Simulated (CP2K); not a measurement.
# GaBr (SMILES [Ga][Br]): HF/3-21G

What is the vertical singlet–triplet gap of GaBr at HF/3-21G? 

The calculation is run with CP2K 2026.2.

6 further runs of the same task are left out: 3 that didn't finish, 3 set aside as unsound or not needed.

### Step 1. The structure to begin with

GaBr: 2 atoms, total charge 0, spin state singlet. As SMILES, `[Ga][Br]`. The shape is that of a PBE0-D4/def2-TZVP optimisation.

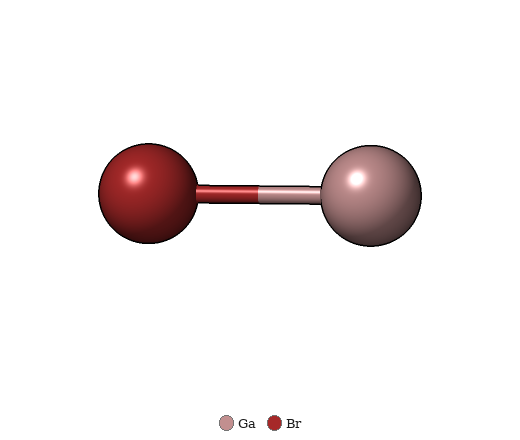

The structure, seen from a chosen angle (gallium pink, bromine red).

### Step 2. The energy at HF/3-21G

The input, molecule.inp:

```
&GLOBAL
  PROJECT_NAME molecule
  RUN_TYPE ENERGY
  PRINT_LEVEL MEDIUM
&END GLOBAL

&FORCE_EVAL
  METHOD QS
  &DFT
    BASIS_SET_FILE_NAME ./3_21g.basis
    POTENTIAL_FILE_NAME POTENTIAL
    CHARGE 0
    MULTIPLICITY 1
    &QS
      METHOD GAPW
      EPS_DEFAULT 1.0E-10
    &END QS
    &MGRID
      CUTOFF 280
      REL_CUTOFF 50
      NGRIDS 4
    &END MGRID
    &POISSON
      PERIODIC NONE
      POISSON_SOLVER MULTIPOLE
    &END POISSON
    &SCF
      SCF_GUESS ATOMIC
      EPS_SCF 1.0E-07
      MAX_SCF 150
      ADDED_MOS 5
      &DIAGONALIZATION
        ALGORITHM STANDARD
      &END DIAGONALIZATION
      &MIXING
        METHOD DIRECT_P_MIXING
        ALPHA 0.4
      &END MIXING
    &END SCF
    &XC
      &XC_FUNCTIONAL NONE
      &END XC_FUNCTIONAL
      &HF
        FRACTION 1
        &SCREENING
          EPS_SCHWARZ 1.0E-10
          SCREEN_ON_INITIAL_P F
        &END SCREENING
        &INTERACTION_POTENTIAL
          POTENTIAL_TYPE COULOMB
        &END INTERACTION_POTENTIAL
        &MEMORY
          MAX_MEMORY 1050
        &END MEMORY
      &END HF
    &END XC
    &PRINT
      &MOMENTS
        PERIODIC F
        REFERENCE COM
        MAX_MOMENT 1
      &END MOMENTS
      &MO ON
        ENERGIES T
        OCCUPATION_NUMBERS T
        NDIGITS 6
        &EACH
          QS_SCF 0
        &END EACH
        ADD_LAST NUMERIC
      &END MO
      &LOWDIN ON
      &END LOWDIN
      &HIRSHFELD OFF
      &END HIRSHFELD
    &END PRINT
  &END DFT
  &SUBSYS
    &CELL
      ABC [angstrom] 7 7 9.4
      PERIODIC NONE
    &END CELL
    &COORD
      SCALED T
      Ga   0.50000000   0.50000000   0.37370798
      Br   0.50000000   0.50000000   0.62629202
    &END COORD
    &KIND Ga
      BASIS_SET 3-21G
      POTENTIAL ALL
      LEBEDEV_GRID 194
      RADIAL_GRID 100
    &END KIND
    &KIND Br
      BASIS_SET 3-21G
      POTENTIAL ALL
      LEBEDEV_GRID 194
      RADIAL_GRID 100
    &END KIND
  &END SUBSYS
&END FORCE_EVAL
```

Started as:

```console
$ OMP_NUM_THREADS=1 cp2k.psmp -i molecule.inp > molecule.out 2>&1
```

The program printed:

```text
CP2K| version string:                                       CP2K version 2026.2
[...]
 GLOBAL| Method name                                                        CP2K
[...]
 GLOBAL| Run type                                                         ENERGY
[...]
 DFT| Spin restricted Kohn-Sham (RKS) calculation                            RKS
 DFT| Multiplicity                                                             1
[...]
 DFT| Charge                                                                   0
[...]
 QS| Method:                                                                GAPW
[...]
 QS| Density cutoff [a.u.]:                                                140.0
[...]
 QS| Relative density cutoff [a.u.]:                                        25.0
[...]
                             - Atoms:                                          2
[...]
                             - Spherical basis functions:                     44
[...]
 Number of electrons:                                                         66
[...]
     1 P_Mix/Diag. 0.40E+00    1.3     0.26681885     -4473.8765212517 -4.47E+03
[...]
    15 DIIS/Diag.  0.26E-07    0.1     0.00000002     -4473.9420913167 -1.82E-12
  *** SCF run converged in    15 steps ***
[...]
  Overlap energy of the core charge distribution:               0.00000003542150
  Self energy of the core charge distribution:              -1244.38345391681150
  Core Hamiltonian energy:                                  -3540.35262844919453
  Hartree energy:                                             111.78690170303189
  Exchange-correlation energy:                                  0.00000000000000
  Hartree-Fock Exchange energy:                              -163.31959746808241
[...]
                     Mulliken Population Analysis
 #  Atom  Element  Kind  Atomic population                           Net charge
       1     Ga       1         30.522802                              0.477198
       2     Br       2         35.477198                             -0.477198
 # Total charge                             66.000000                 -0.000000
[...]
  Dipole moment [Debye]
    X=  0.1964332E-08 Y=  0.1964298E-08 Z= -0.2849850E+01  Total=      2.8498503
 ENERGY| Total FORCE_EVAL ( QS ) energy [hartree]          -4473.942091316707774
[...]
```

It took 3.3 s on 1 thread of Arm Neoverse V2, shared host; peak memory 0.32 GiB.

### Step 3. The triplet

The input, molecule.xyz:

```xyz
2

Ga     0.000000     0.000000     0.013830
Br     0.000000     0.000000     2.388120
```

The input, molecule.inp:

```
&GLOBAL
 PROJECT_NAME molecule
 RUN_TYPE ENERGY
 PRINT_LEVEL MEDIUM
&END GLOBAL

&FORCE_EVAL
 METHOD QUICKSTEP
 &DFT
  BASIS_SET_FILE_NAME ./3_21g.basis
  POTENTIAL_FILE_NAME POTENTIAL
  MULTIPLICITY 3
  LSD T
  &QS
   METHOD GAPW
   EPS_DEFAULT 1.0E-10
  &END QS
  &MGRID
   CUTOFF 280
   REL_CUTOFF 50
   NGRIDS 4
  &END MGRID
  ! cluster boundary conditions
  &POISSON
   PERIODIC NONE
   POISSON_SOLVER MULTIPOLE
  &END POISSON
  ! SCF settings
  &SCF
   SCF_GUESS ATOMIC
   EPS_SCF 1.0E-07
   MAX_SCF 150
   ADDED_MOS 5
   &DIAGONALIZATION
    ALGORITHM STANDARD
   &END DIAGONALIZATION
   &MIXING
    METHOD DIRECT_P_MIXING
    ALPHA 0.4
   &END MIXING
  &END SCF
  ! exchange and correlation
  &XC
   &XC_FUNCTIONAL NONE
   &END XC_FUNCTIONAL
   &HF
    FRACTION 1
    &SCREENING
     EPS_SCHWARZ 1.0E-10
    &END SCREENING
    &MEMORY
     MAX_MEMORY 1050
    &END MEMORY
   &END HF
  &END XC
  ! extra output
  &PRINT
   &MOMENTS
    PERIODIC F
    REFERENCE COM
    MAX_MOMENT 1
   &END MOMENTS
   &MO ON
    ENERGIES T
    OCCUPATION_NUMBERS T
    NDIGITS 6
    &EACH
     QS_SCF 0
    &END EACH
    ADD_LAST NUMERIC
   &END MO
   &LOWDIN ON
   &END LOWDIN
   &HIRSHFELD OFF
   &END HIRSHFELD
  &END PRINT
 &END DFT
 &SUBSYS
  &CELL
   ABC 7 7 9.4
   PERIODIC NONE
  &END CELL
  &TOPOLOGY
   COORD_FILE_NAME molecule.xyz
   COORD_FILE_FORMAT XYZ
   &CENTER_COORDINATES
   &END CENTER_COORDINATES
  &END TOPOLOGY
  &KIND Ga
   BASIS_SET 3-21G
   POTENTIAL ALL
   LEBEDEV_GRID 194
   RADIAL_GRID 100
  &END KIND
  &KIND Br
   BASIS_SET 3-21G
   POTENTIAL ALL
   LEBEDEV_GRID 194
   RADIAL_GRID 100
  &END KIND
 &END SUBSYS
&END FORCE_EVAL
```

Started as:

```console
$ OMP_NUM_THREADS=1 cp2k.psmp -i molecule.inp -o molecule.out
```

The program printed:

```text
CP2K| version string:                                       CP2K version 2026.2
[...]
 GLOBAL| Method name                                                        CP2K
[...]
 GLOBAL| Run type                                                         ENERGY
[...]
 DFT| Spin unrestricted (spin-polarized) Kohn-Sham calculation               UKS
 DFT| Multiplicity                                                             3
[...]
 DFT| Charge                                                                   0
[...]
 QS| Method:                                                                GAPW
[...]
 QS| Density cutoff [a.u.]:                                                140.0
[...]
 QS| Relative density cutoff [a.u.]:                                        25.0
[...]
                             - Atoms:                                          2
[...]
                             - Spherical basis functions:                     44
[...]
 Number of electrons:                                                         34
[...]
     1 P_Mix/Diag. 0.40E+00    1.4     0.31358997     -4474.0263338382 -4.47E+03
[...]
    20 DIIS/Diag.  0.66E-07    0.2     0.00000008     -4473.8520547168 -2.73E-12
  *** SCF run converged in    20 steps ***
[...]
  Overlap energy of the core charge distribution:               0.00000003542148
  Self energy of the core charge distribution:              -1244.38345391681150
  Core Hamiltonian energy:                                  -3540.31049416268797
  Hartree energy:                                             111.94183866545640
  Exchange-correlation energy:                                  0.00000000000000
  Hartree-Fock Exchange energy:                              -163.32284733687933
[...]
  Ideal and single determinant S**2 :                    2.000000       2.005853
[...]
                     Mulliken Population Analysis
 #  Atom  Element  Kind  Atomic population (alpha,beta) Net charge  Spin moment
       1     Ga       1        16.224654    14.434358     0.340988     1.790296
       2     Br       2        17.775346    17.565642    -0.340988     0.209704
 # Total charge and spin       34.000000    32.000000    -0.000000     2.000000
[...]
  Dipole moment [Debye]
    X=  0.1225582E-08 Y=  0.1225845E-08 Z= -0.3102377E+01  Total=      3.1023772
 ENERGY| Total FORCE_EVAL ( QS ) energy [hartree]          -4473.852054716814564
[...]
```

Run time: 5.1 s. Hardware: 1 thread of Arm Neoverse V2, shared host; peak memory 0.33 GiB.

### Step 4. Outcome

Level: HF/3-21G.

| quantity | value |
| --- | --- |
| singlet: total energy | -4473.94209 Eh |
| singlet: dipole moment | 2.85 D |
| singlet: HOMO energy | -8.76 eV |
| singlet: LUMO energy | 0.90 eV |
| singlet: HOMO–LUMO gap | 9.66 eV |
| triplet: total energy | -4473.85205 Eh |
| triplet: dipole moment | 3.10 D |
| triplet: HOMO energy (highest over α and β) | -6.17 eV |
| triplet: LUMO energy (lowest over α and β) | -1.08 eV |
| triplet: ⟨S²⟩ | 2.006 |
| vertical energy of the triplet above the singlet | 2.450 eV |

**Reading.** At this shape the triplet lies 2.45 eV (56 kcal/mol) above the singlet.
